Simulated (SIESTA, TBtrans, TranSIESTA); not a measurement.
## Transport through 11 atomic layers of GaAs(001), As-terminated, between Au(100) leads (relaxed at zero bias, lead layers held)

Aim: how much does the transmission of 11 atomic layers of GaAs(001), As-terminated, between Au(100) leads (relaxed at zero bias, lead layers held) hang on the level of theory, and what does each level cost? The current runs along the third cell vector; the first and last atoms are layers of the leads.

Main program and level: SIESTA 5.4.2, TranSIESTA 5.4.2 and TBtrans 5.4.2; PBE, numerical atomic orbitals (DZP), PseudoDojo norm-conserving files converted to PSML; other levels are named step by step, in the first sound run; inputs show where later runs differ.

**1. Set-up**

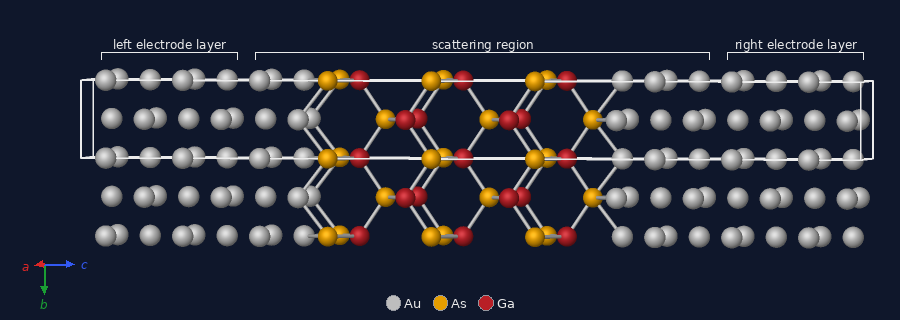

The cell as given, from the side, with the c axis across the page (gold light grey, arsenic orange, gallium red). 1×2×1 cells are drawn. Some periodic images of atoms are drawn too.

The cell holds 37 atoms: 26 Au, 6 As and 5 Ga. Cell: a = 4.170 Å, b = 4.170 Å, c = 42.270 Å, α = 90.0°, β = 90.0°, γ = 90.0°. Regions: left electrode layer, 8 atoms (8 Au); scattering region, 21 atoms (10 Au, 6 As and 5 Ga); right electrode layer, 8 atoms (8 Au). The structure's axis is c.

**2. Relaxing the channel**

Contact distances set the coupling to the leads, so they are relaxed before any transport step; the lead layers are held so that they stay copies of the electrode cell.

RELAX.fdf reads:

```
SystemLabel RELAX
NumberOfAtoms 37
NumberOfSpecies 3
%block ChemicalSpeciesLabel
  1 79 Au
  2 33 As
  3 31 Ga
%endblock ChemicalSpeciesLabel
LatticeConstant 1.0 Ang
%block LatticeVectors
  4.170000 0.000000 0.000000
  0.000000 4.170000 0.000000
  0.000000 0.000000 42.269682
%endblock LatticeVectors
AtomicCoordinatesFormat Ang
%block AtomicCoordinatesAndAtomicSpecies
  0.000000 0.000000 1.042500 1
  2.085000 2.085000 1.042500 1
  2.085000 0.000000 3.127500 1
  0.000000 2.085000 3.127500 1
  0.000000 0.000000 5.212500 1
  2.085000 2.085000 5.212500 1
  2.085000 0.000000 7.297500 1
  0.000000 2.085000 7.297500 1
  0.000000 0.000000 9.382500 1
  2.085000 2.085000 9.382500 1
  2.085000 0.000000 11.467500 1
  0.000000 2.085000 11.467500 1
  0.000000 0.000000 13.070521 2
  2.085000 0.000000 14.474885 3
  2.085000 2.085000 15.879249 2
  0.000000 2.085000 17.283613 3
  0.000000 0.000000 18.687977 2
  2.085000 0.000000 20.092341 3
  2.085000 2.085000 21.496705 2
  0.000000 2.085000 22.901069 3
  0.000000 0.000000 24.305434 2
  2.085000 0.000000 25.709798 3
  2.085000 2.085000 27.114162 2
  2.085000 0.000000 28.717182 1
  0.000000 2.085000 28.717182 1
  0.000000 0.000000 30.802182 1
  2.085000 2.085000 30.802182 1
  2.085000 0.000000 32.887182 1
  0.000000 2.085000 32.887182 1
  0.000000 0.000000 34.972182 1
  2.085000 2.085000 34.972182 1
  2.085000 0.000000 37.057182 1
  0.000000 2.085000 37.057182 1
  0.000000 0.000000 39.142182 1
  2.085000 2.085000 39.142182 1
  2.085000 0.000000 41.227182 1
  0.000000 2.085000 41.227182 1
%endblock AtomicCoordinatesAndAtomicSpecies
XC.Functional GGA
XC.Authors PBE
PAO.BasisSize DZP
PAO.EnergyShift 0.01 Ry
PAO.SplitNorm 0.15
Mesh.Cutoff 250 Ry
ElectronicTemperature 800 K
Spin non-polarized
MaxSCFIterations 70
SCF.MustConverge true
SCF.DM.Tolerance 0.001
SCF.H.Tolerance 0.01 eV
SCF.Mixer.Method Pulay
SCF.Mixer.Weight 0.05
SCF.Mixer.History 10
WriteMullikenPop 1
%block kgrid.MonkhorstPack
  4 0 0 0.0
  0 4 0 0.0
  0 0 1 0.0
%endblock kgrid.MonkhorstPack
MD.TypeOfRun Broyden
MD.Steps 16
MD.MaxForceTol 0.08 eV/Ang
MD.MaxDispl 0.15 Ang
Geometry.Must.Converge false
WriteForces true
WriteMDXmol true
%block Geometry.Constraints
  atom [1 -- 8]
  atom [30 -- 37]
%endblock Geometry.Constraints
```

Command:

```
$ OMP_NUM_THREADS=1 mpirun -n 8 siesta RELAX.fdf > relax.out
```

Log:

```text
[set-up: chosen lines alone; mixer, timer, moment and ruler lines and repeats of a warning are left out throughout]
                           *  WELCOME TO SIESTA  *
reinit: Reading from file RELAX.fdf
reinit: System Label: RELAX
Semicore shell(s) with  8 electrons included in the valence for Au
Semicore shell(s) with 10 electrons included in the valence for As
Semicore shell(s) with 10 electrons included in the valence for Ga
%block PAO.Basis                 # Define Basis set
# WARNING: This information might be incomplete!
Au                    5                    # Species label, number of l-shells
 n=5   0   1                         # n, l, Nzeta
   2.437
   1.000
 n=6   0   2                         # n, l, Nzeta
   6.130      4.444
   1.000      1.000
 n=5   1   1                         # n, l, Nzeta
   2.867
   1.000
 n=6   1   1                         # n, l, Nzeta
   6.130
   1.000
 n=5   2   2                         # n, l, Nzeta
   4.668      3.122
   1.000      1.000
As                    4                    # Species label, number of l-shells
 n=4   0   2                         # n, l, Nzeta
   4.878      3.442
   1.000      1.000
 n=4   1   2                         # n, l, Nzeta
   6.330      4.543
   1.000      1.000
 n=3   2   1                         # n, l, Nzeta
   2.547
   1.000
 n=4   2   1                         # n, l, Nzeta
   6.330
   1.000
Ga                    4                    # Species label, number of l-shells
 n=4   0   2                         # n, l, Nzeta
   5.761      4.135
   1.000      1.000
 n=4   1   2                         # n, l, Nzeta
   7.969      5.866
   1.000      1.000
 n=3   2   1                         # n, l, Nzeta
   3.094
   1.000
 n=4   2   1                         # n, l, Nzeta
   7.969
   1.000
%endblock PAO.Basis
siesta: System type = bulk
initatomlists: Number of atoms, orbitals, and projectors:     37   692   848
redata: Spin configuration                          = none
redata: Mesh Cutoff                                 =   250.0000 Ry
redata: Max. number of SCF Iter                     =       70
Total number of electrons:   649.000000
siesta: k-grid: Number of k-points = 11
  [ 1 -- 8 ]
  [ 30 -- 37 ]
                        Begin Broyden opt. move =      0
Attempting to read DM from file... Failed...
InitMesh: MESH = 40 x 40 x 432 = 691200
InitMesh: Mesh cutoff (required, used) =   250.000   254.302 Ry
[...]
iscf     Eharris(eV)        E_KS(eV)     FreeEng(eV)     dDmax    Ef(eV) dHmax(eV)
   scf:    1  -123546.803860  -129528.220470  -129528.703582  1.683043 -0.254257376.135944
   scf:    2   377673.784780    24456.629252    24456.101608 23.147364  0.319329**********
   scf:    3  -124707.665423  -132246.621494  -132246.868466 23.323119 -0.988287121.278714
   scf:    4  -132463.254657  -132467.891664  -132468.073681  0.333790 -1.035771 16.251208
   scf:    5  -132510.913667  -132491.210102  -132491.374384  0.147535 -1.295098 10.308260
   scf:    6  -132533.998111  -132514.943268  -132515.081235  0.232153 -1.664906  8.022107
   scf:    7  -132525.874359  -132521.243261  -132521.375903  0.109491 -1.807106  6.602805
   scf:    8  -132532.837142  -132528.265758  -132528.395233  0.189115 -2.076940  3.998944
   scf:    9  -132529.542515  -132529.413377  -132529.541038  0.100944 -2.211715  2.438377
   scf:   10  -132529.606551  -132529.525456  -132529.652978  0.016595 -2.214491  2.051116
   scf:   11  -132529.008414  -132529.507647  -132529.636619  0.056071 -2.256523  2.290114
   scf:   12  -132529.622602  -132529.568870  -132529.697575  0.007020 -2.252535  1.805918
[... 85 or more further cycles, with the geometry moves between them ...]
   scf:    9  -132530.050592  -132530.050574  -132530.176914  0.000054 -2.314875  0.035826
   scf:   10  -132530.050613  -132530.050611  -132530.176939  0.000130 -2.314828  0.010573
   scf:   11  -132530.050629  -132530.050622  -132530.176945  0.000153 -2.314843  0.003075
SCF Convergence by DM+H criterion
max |DM_out - DM_in|         :     0.0001534180
max |H_out - H_in|      (eV) :     0.0030754393
SCF cycle converged after 11 iterations
[...]
siesta: E_KS(eV) =          -132530.0506
[...]
Max    0.083747    constrained
[...]
Begin Broyden opt. move =      7
[...]
InitMesh: MESH = 40 x 40 x 432 = 691200
InitMesh: Mesh cutoff (required, used) =   250.000   254.302 Ry
[...]
iscf     Eharris(eV)        E_KS(eV)     FreeEng(eV)     dDmax    Ef(eV) dHmax(eV)
   scf:    1  -132529.783433  -132529.967871  -132530.093706  0.044890 -2.314976  2.198852
   scf:    2  -128743.688592  -131271.201027  -131271.405088  0.702061 -2.273083260.395498
   scf:    3  -132534.221669  -132530.032747  -132530.159199  0.698176 -2.316737  0.970845
   scf:    4  -132530.053982  -132530.049002  -132530.175176  0.002264 -2.315576  0.445485
   scf:    5  -132530.051880  -132530.052430  -132530.178666  0.001620 -2.315230  0.061984
   scf:    6  -132530.052177  -132530.052349  -132530.178581  0.000335 -2.315005  0.101264
   scf:    7  -132530.052143  -132530.052475  -132530.178680  0.000501 -2.314968  0.063917
   scf:    8  -132530.052555  -132530.052538  -132530.178753  0.000175 -2.314966  0.014231
   scf:    9  -132530.052536  -132530.052538  -132530.178757  0.000063 -2.314987  0.005527
SCF Convergence by DM+H criterion
max |DM_out - DM_in|         :     0.0000626514
max |H_out - H_in|      (eV) :     0.0055274071
SCF cycle converged after 9 iterations
[...]
siesta: E_KS(eV) =          -132530.0525
[...]
Max    0.069274    constrained
[...]
outcoor: Relaxed atomic coordinates (Ang):
[...]
siesta: Final energy (eV):
siesta:  Band Struct. =  -20164.434431
siesta:       Kinetic =   51050.083205
siesta:       Hartree =  148005.160056
siesta:         Edftu =       0.000000
siesta:       Eso     =       0.000000
siesta:    Ext. field =       0.000000
siesta:         Exch. =  -23728.664944
siesta:         Corr. =   -1420.153881
siesta:     Bulk bias =       0.000000
siesta:   Exch.-corr. =  -25148.818825
siesta:  Ion-electron = -349550.184067
siesta:       Ion-ion =   43113.707093
siesta:       Ekinion =       0.000000
siesta: D3 dispersion =       0.000000
siesta:         Total = -132530.052538
siesta:         Fermi =      -2.314987
[...]
WARNING: BASIS_ENTHALPY and BASIS_HARRIS_ENTHALPY files are deprecated. They will be removed in future releases.
[...]
Job completed
Job completed
```

The job ended after 6.8 min (8 MPI ranks of Arm Neoverse V2, shared host; peak memory 1.9 GiB).

The steps of the relaxation:

```csv
step,energy less that of the first step (eV)
1,0.0000
2,-0.0761
3,-0.2466
4,-0.3298
5,-0.3516
6,-0.3558
7,-0.3631
```

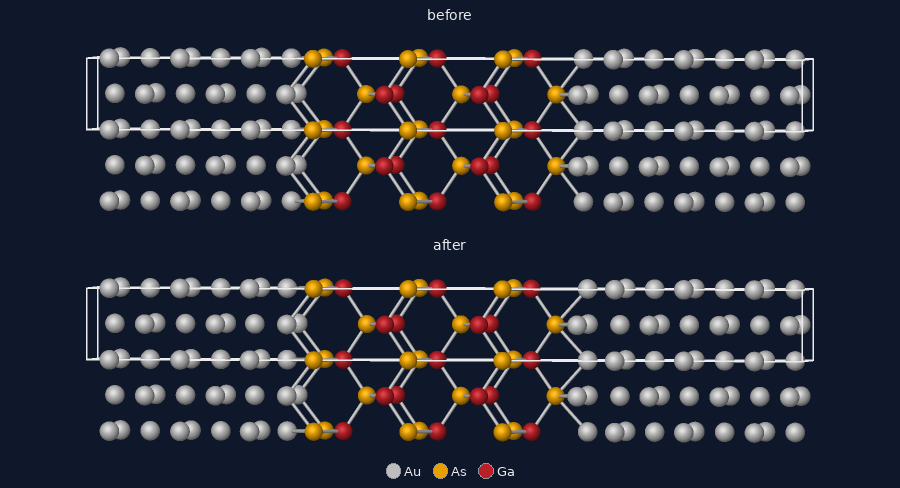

The structure before and after the relaxation, drawn at the same scale.

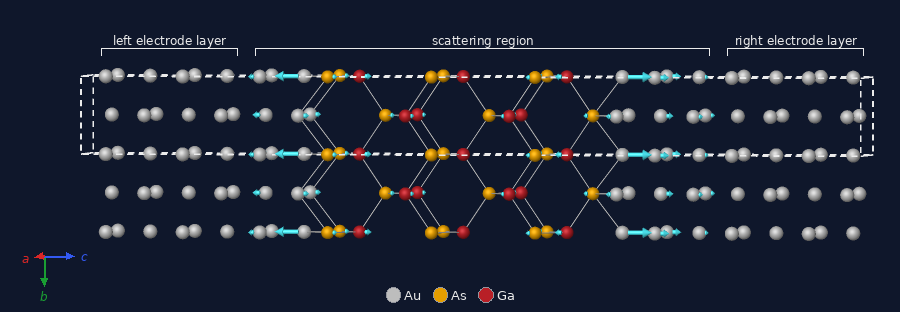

Displacements in the relaxation, exaggerated; the longest in the cell stands for 0.25 Å. 1×2×1 cells are drawn. Some periodic images of atoms are drawn too.

The atoms that moved most (Å):

```csv
atom,dx,dy,dz,length
Au24,0.000,0.000,0.247,0.247
Au11,0.000,0.000,-0.246,0.246
Au26,0.000,0.000,0.089,0.089
Au10,0.000,0.000,-0.078,0.078
Au27,0.000,0.000,0.071,0.071
Ga22,0.000,0.000,-0.069,0.069
Ga14,0.000,0.000,0.068,0.068
Au9,0.000,0.000,-0.060,0.060
```

The relaxed structure:

```cif
data_structure
_symmetry_space_group_name_H-M 'P 1'
_symmetry_Int_Tables_number 1
_cell_length_a 4.1700
_cell_length_b 4.1700
_cell_length_c 42.2697
_cell_angle_alpha 90.000
_cell_angle_beta 90.000
_cell_angle_gamma 90.000
_cell_volume 735.02
loop_
_atom_site_label
_atom_site_type_symbol
_atom_site_fract_x
_atom_site_fract_y
_atom_site_fract_z
_atom_site_occupancy
Au1 Au 0.00000 0.00000 0.02466 1
Au2 Au 0.50000 0.50000 0.02466 1
Au3 Au 0.50000 0.00000 0.07399 1
Au4 Au 0.00000 0.50000 0.07399 1
Au5 Au 0.00000 0.00000 0.12332 1
Au6 Au 0.50000 0.50000 0.12332 1
Au7 Au 0.50000 0.00000 0.17264 1
Au8 Au 0.00000 0.50000 0.17264 1
Au9 Au 0.00000 0.00000 0.22054 1
Au10 Au 0.50000 0.50000 0.22011 1
Au11 Au 0.50000 0.00000 0.26546 1
Au12 Au 0.00000 0.50000 0.27253 1
As13 As 0.00000 0.00000 0.31024 1
Ga14 Ga 0.50000 0.00000 0.34404 1
As15 As 0.50000 0.50000 0.37667 1
Ga16 Ga 0.00000 0.50000 0.40967 1
As17 As 0.00000 0.00000 0.44243 1
Ga18 Ga 0.50000 0.00000 0.47534 1
As19 As 0.50000 0.50000 0.50825 1
Ga20 Ga 0.00000 0.50000 0.54102 1
As21 As 0.00000 0.00000 0.57401 1
Ga22 Ga 0.50000 0.00000 0.60659 1
As23 As 0.50000 0.50000 0.64044 1
Au24 Au 0.50000 0.00000 0.68523 1
Au25 Au 0.00000 0.50000 0.67819 1
Au26 Au 0.00000 0.00000 0.73081 1
Au27 Au 0.50000 0.50000 0.73039 1
Au28 Au 0.50000 0.00000 0.77886 1
Au29 Au 0.00000 0.50000 0.77898 1
Au30 Au 0.00000 0.00000 0.82736 1
Au31 Au 0.50000 0.50000 0.82736 1
Au32 Au 0.50000 0.00000 0.87668 1
Au33 Au 0.00000 0.50000 0.87668 1
Au34 Au 0.00000 0.00000 0.92601 1
Au35 Au 0.50000 0.50000 0.92601 1
Au36 Au 0.50000 0.00000 0.97534 1
Au37 Au 0.00000 0.50000 0.97534 1
```

This step gave:

* free energy: -132530.1788 eV
* Fermi energy: -2.315 eV
* orbitals: 692
* largest force component on a free atom: 0.06927 eV/Å
* geometry steps: 8

The path lists 7 of the run's 8 geometries; the energy of the last one is missing from the table. From the first geometry to the last the energy changes by -0.365 eV.

**3. Bulk run of the lead**

This step: PBE, numerical atomic orbitals (DZP), PseudoDojo norm-conserving files converted to PSML; periodic bulk run (SIESTA 5.4.2).

System of this step: principal layer of the lead. Symmetry: Fm-3m, No. 225, cubic system. The conventional cell has a = 4.170 Å, b = 4.170 Å, c = 4.170 Å, α = 90.00°, β = 90.00°, γ = 90.00°. Nearest to Au lie 12 Au at 2.95 Å.

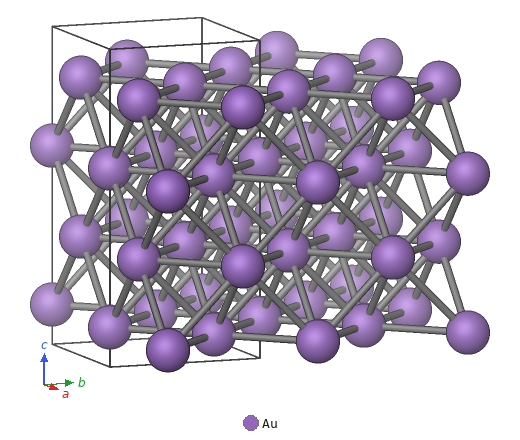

The cell of this step (gold purple). 2×2×1 cells are drawn. Some periodic images of atoms are drawn too.

First the electrode alone: a periodic run of one principal layer, saved for the self-energies. Its Fermi level is the reference for all that follows.

ELEC.fdf reads:

```
SystemLabel ELEC
NumberOfAtoms 8
NumberOfSpecies 3
%block ChemicalSpeciesLabel
  1 79 Au
  2 33 As
  3 31 Ga
%endblock ChemicalSpeciesLabel
LatticeConstant 1.0 Ang
%block LatticeVectors
  4.170000 0.000000 0.000000
  0.000000 4.170000 0.000000
  0.000000 0.000000 8.340000
%endblock LatticeVectors
AtomicCoordinatesFormat Ang
%block AtomicCoordinatesAndAtomicSpecies
  0.000000 0.000000 1.042500 1
  2.085000 2.085000 1.042500 1
  2.085000 0.000000 3.127500 1
  0.000000 2.085000 3.127500 1
  0.000000 0.000000 5.212500 1
  2.085000 2.085000 5.212500 1
  2.085000 0.000000 7.297500 1
  0.000000 2.085000 7.297500 1
%endblock AtomicCoordinatesAndAtomicSpecies
XC.Functional GGA
XC.Authors PBE
PAO.BasisSize DZP
PAO.EnergyShift 0.01 Ry
PAO.SplitNorm 0.15
Mesh.Cutoff 300 Ry
ElectronicTemperature 300 K
Spin non-polarized
MaxSCFIterations 200
SCF.MustConverge true
SCF.DM.Tolerance 0.0001
SCF.H.Tolerance 0.001 eV
SCF.Mixer.Method Pulay
SCF.Mixer.Weight 0.05
SCF.Mixer.History 10
WriteMullikenPop 1
%block kgrid.MonkhorstPack
  6 0 0 0.0
  0 6 0 0.0
  0 0 12 0.0
%endblock kgrid.MonkhorstPack
Diag.ParallelOverK true
TS.HS.Save true
TS.DE.Save true
```

Command:

```
$ OMP_NUM_THREADS=1 mpirun -n 8 siesta ELEC.fdf > dzp.lead.out
```

Log:

```text
[set-up: chosen lines alone; mixer, timer, moment and ruler lines and repeats of a warning are left out throughout]
                           *  WELCOME TO SIESTA  *
reinit: Reading from file ELEC.fdf
reinit: System Label: ELEC
Semicore shell(s) with  8 electrons included in the valence for Au
Semicore shell(s) with 10 electrons included in the valence for As
Semicore shell(s) with 10 electrons included in the valence for Ga
%block PAO.Basis                 # Define Basis set
# WARNING: This information might be incomplete!
Au                    5                    # Species label, number of l-shells
 n=5   0   1                         # n, l, Nzeta
   2.437
   1.000
 n=6   0   2                         # n, l, Nzeta
   6.130      4.444
   1.000      1.000
 n=5   1   1                         # n, l, Nzeta
   2.867
   1.000
 n=6   1   1                         # n, l, Nzeta
   6.130
   1.000
 n=5   2   2                         # n, l, Nzeta
   4.668      3.122
   1.000      1.000
As                    4                    # Species label, number of l-shells
 n=4   0   2                         # n, l, Nzeta
   4.878      3.442
   1.000      1.000
 n=4   1   2                         # n, l, Nzeta
   6.330      4.543
   1.000      1.000
 n=3   2   1                         # n, l, Nzeta
   2.547
   1.000
 n=4   2   1                         # n, l, Nzeta
   6.330
   1.000
Ga                    4                    # Species label, number of l-shells
 n=4   0   2                         # n, l, Nzeta
   5.761      4.135
   1.000      1.000
 n=4   1   2                         # n, l, Nzeta
   7.969      5.866
   1.000      1.000
 n=3   2   1                         # n, l, Nzeta
   3.094
   1.000
 n=4   2   1                         # n, l, Nzeta
   7.969
   1.000
%endblock PAO.Basis
siesta: System type = bulk
initatomlists: Number of atoms, orbitals, and projectors:      8   152   200
redata: Spin configuration                          = none
redata: Mesh Cutoff                                 =   300.0000 Ry
redata: Max. number of SCF Iter                     =      200
Total number of electrons:   152.000000
siesta: k-grid: Number of k-points = 240
Attempting to read DM from file... Failed...
InitMesh: MESH = 48 x 48 x 90 = 207360
InitMesh: Mesh cutoff (required, used) =   300.000   321.851 Ry
[...]
iscf     Eharris(eV)        E_KS(eV)     FreeEng(eV)     dDmax    Ef(eV) dHmax(eV)
   scf:    1   -32185.910798   -32225.055074   -32225.065596  1.796731  0.693016 11.990292
   scf:    2   -32236.641173   -32230.953244   -32230.963551  0.103014  0.419524 10.613905
   scf:    3   -32260.927681   -32251.847213   -32251.854933  0.662901 -1.443272  0.136670
   scf:    4   -32251.781225   -32251.820534   -32251.828362  0.018868 -1.514937  0.263518
   scf:    5   -32251.868657   -32251.850413   -32251.858054  0.016492 -1.559256  0.049754
   scf:    6   -32251.846700   -32251.849534   -32251.857133  0.007368 -1.545263  0.079564
   scf:    7   -32251.851424   -32251.850924   -32251.858540  0.005021 -1.556453  0.006072
mix: Pulay -- inversion failed, > SVD [rank/size] 4 / 6
   scf:    8   -32251.850933   -32251.850933   -32251.858547  0.000454 -1.555685  0.001430
   scf:    9   -32251.850932   -32251.850932   -32251.858547  0.000003 -1.555665  0.001424
   scf:   10   -32251.850933   -32251.850932   -32251.858547  0.000007 -1.555657  0.001343
   scf:   11   -32251.850932   -32251.850932   -32251.858547  0.000006 -1.555649  0.001265
   scf:   12   -32251.850932   -32251.850932   -32251.858548  0.000097 -1.555519  0.000104
SCF Convergence by DM+H criterion
max |DM_out - DM_in|         :     0.0000974670
max |H_out - H_in|      (eV) :     0.0001039715
SCF cycle converged after 12 iterations
[...]
siesta: E_KS(eV) =           -32251.8509
[...]
Max    0.027535    constrained
[...]
siesta: Final energy (eV):
siesta:  Band Struct. =   -5007.516818
siesta:       Kinetic =    9241.665178
siesta:       Hartree =    5919.500859
siesta:         Edftu =       0.000000
siesta:       Eso     =       0.000000
siesta:    Ext. field =       0.000000
siesta:         Exch. =   -5336.336898
siesta:         Corr. =    -329.981047
siesta:     Bulk bias =       0.000000
siesta:   Exch.-corr. =   -5666.317945
siesta:  Ion-electron =  -22022.385210
siesta:       Ion-ion =  -19724.313815
siesta:       Ekinion =       0.000000
siesta: D3 dispersion =       0.000000
siesta:         Total =  -32251.850932
siesta:         Fermi =      -1.555519
[...]
WARNING: BASIS_ENTHALPY and BASIS_HARRIS_ENTHALPY files are deprecated. They will be removed in future releases.
[...]
Mulliken Atomic Populations:
Atom #   charge [q] valence [e]  Species
     1     0.000000   19.000000  Au
     2     0.000000   19.000000  Au
     3    -0.000000   19.000000  Au
     4     0.000000   19.000000  Au
     5    -0.000000   19.000000  Au
     6     0.000000   19.000000  Au
     7    -0.000000   19.000000  Au
     8    -0.000000   19.000000  Au
--------------------
 Total    -0.000000
[...]
Job completed
Job completed
```

It took 10 s on 8 MPI ranks; peak memory 1.5 GiB.

This step gave:

| Quantity | Value |
| --- | --- |
| free energy | -32251.8585 eV |
| Fermi energy | -1.556 eV |
| orbitals | 152 |
| largest coupling past the next principal layer | 0 eV |

SIESTA lists orbital radii in bohr. The longest on the lead's atoms, 6.13 bohr, is 3.24 Å, so two such orbitals overlap up to 6.49 Å; the nearest atoms of layers two apart are 10.63 Å apart. The projectors of the pseudopotentials let the Hamiltonian reach a little farther than the overlap.

The open system couples each principal layer to its neighbours alone. The stored Hamiltonian has no element past the next layer.

(Part 1 of 4 ends here.)

[Logs are printed without paths, hosts, clocks, repeated set-up lines and the standing remarks that a program may print on its own settings, such as how far it seeks lower states.]

[Hosts, paths, dates, database ids (printed as entryN), source tags and the programs' standing remarks are cut or masked in the printed files.]

[The hand estimate by Mott's formula is printed only where it lies within 25 % of the full integral.]
